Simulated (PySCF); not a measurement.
**C5H6N2Si: density, localisation and related maps**

Input

```
{"job": {"kind": "nmr", "xc": "PBE0", "basis": "pcSseg-1", "pop": false}, "charge": 0, "multiplicity": 1}
N     -2.622200     2.847100    -0.079300
C     -2.406700     1.719700    -0.033400
Si    -1.886800    -0.118300    -0.031700
N     -0.122400    -0.322300     0.079000
C      0.620400    -1.029100     0.965400
C      1.938700    -0.937900     0.722400
C      2.018900    -0.062700    -0.408400
C      0.746700     0.245500    -0.781900
H     -2.218800    -0.782900     1.240200
H     -2.647000    -0.474500    -1.174900
H      0.015300    -1.535700     1.760200
H      2.719400    -1.245700     1.415500
H      2.987200     0.000500    -0.906600
H      0.354700     0.559300    -1.669600
```

Run with:

```sh
OMP_NUM_THREADS=1 python probes_run.py task.json out
```

Geometry: GFN2-xTB, MD frame at 250 fs, 300 K.

Theory: PBE0/pcSseg-1, SCF density, gas phase, non-relativistic (PySCF 2.14.0).

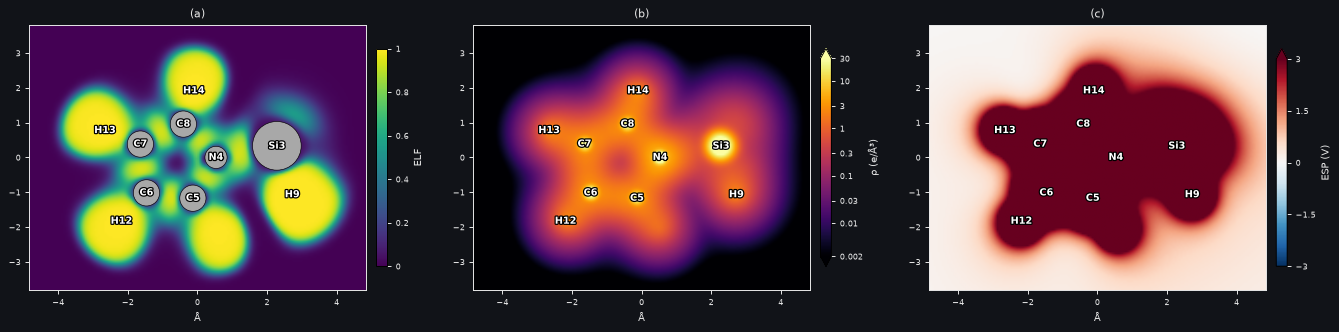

Figure 1. (a) electron localisation function; (b) electron density; (c) electrostatic potential on the plane of atoms N4, Si3 and H9. Grey discs cover the atomic cores in the ELF map.

Interpret the plot.

Answer.
- The plane passes through Si, N, C and H nuclei.
- C–C (1.34 Å): the density is about 2.3 e/Å³ at the midpoint; the ELF peaks at about 0.95 between the atoms: a multiple bond.
- Si–N (1.78 Å): ρ at the midpoint is about 1 e/Å³; the ELF peaks at about 0.95 between the atoms, as expected for a shared but strongly polarised pair.
- C–H (1.02 Å): the density is about 2.3 e/Å³ at the midpoint; the ELF climbs to about 1 towards the hydrogen, as it does in any bond to H; an ordinary covalent bond to hydrogen.
- C–C (1.43 Å): ρ is about 1.9 e/Å³ halfway; the ELF peaks at about 0.95 between the atoms, as expected for localised, covalent bonding.
- The potential has no marked negative region in this plane.

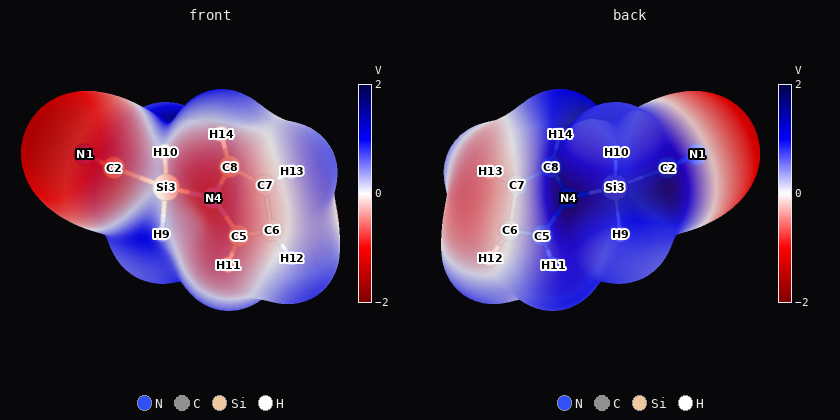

Figure 2. The electrostatic potential painted on the density surface at 0.001 e/bohr³, seen from the front and from behind; red is negative and blue positive.

Which sites attract a positive test charge, and which a negative one?

Answer. A positive charge is drawn to the negative regions and a negative charge to the positive ones. The most negative region (about −1.5 V) lies over N1, the most positive (about +1.7 V) over Si3. N1 is a likely acceptor of a hydrogen bond.

What dipole moment does the calculation give?

Answer. Its dipole moment is 3.64 D.

The PBE0/pcSseg-1 NMR shielding run behind this (14 atoms in its input) took 78 s (wall time) on one thread (processor not recorded).
